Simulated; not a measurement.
```sh
dft run in.yaml --threads 4 --pin off --events-out ev --progress --plain --max-ram 8704MiB
```

```yaml
crystal:
  periodic: [false, false, false]
  atoms:
    - {symbol: S, position_ang: [-0.073596, 1.675903, 0.231599]}
    - {symbol: Al, position_ang: [0.294296, -0.467419, 0.146348]}
    - {symbol: Cl, position_ang: [1.791052, -1.240131, 1.284214]}
    - {symbol: Cl, position_ang: [-0.890094, -1.708872, -1.003094]}
    - {symbol: H, position_ang: [-1.079629, 1.578627, -0.632488]}
basis:
  gaussian: {orbitals: def2-TZVPP}
correlation: {method: ccsd_t}
output: {forces: true}
```

Geometry: atoms displaced at random (about 0.04 Å) from a stationary point of PBE0-D4.

Describe the molecule in this file.

The molecule is AlCl₂HS. As SMILES it reads `[SH][Al]([Cl])[Cl]`. All atoms lie on one plane. Coordination: 1 S bent; 1 Al trigonal planar.

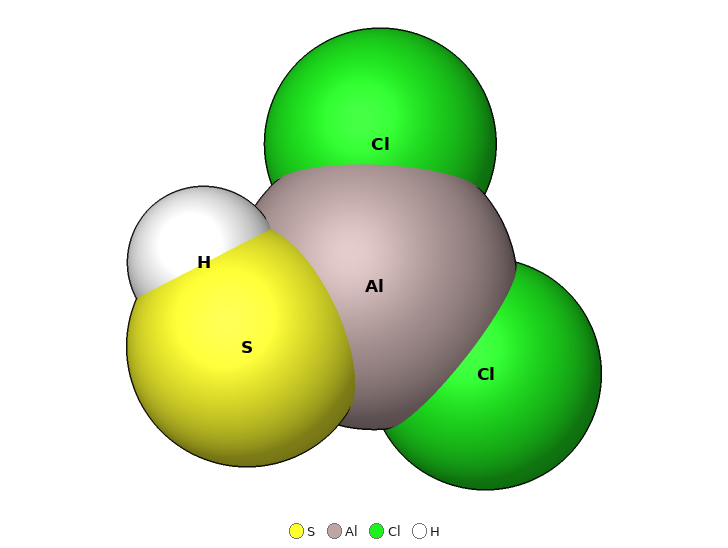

Time and hardware: the CCSD(T)/def2-TZVPP run behind this (5 atoms in its input) took 3.3 min on 4 threads of Arm Neoverse N1. The host was shared, so the time is rough. The program was a development build.
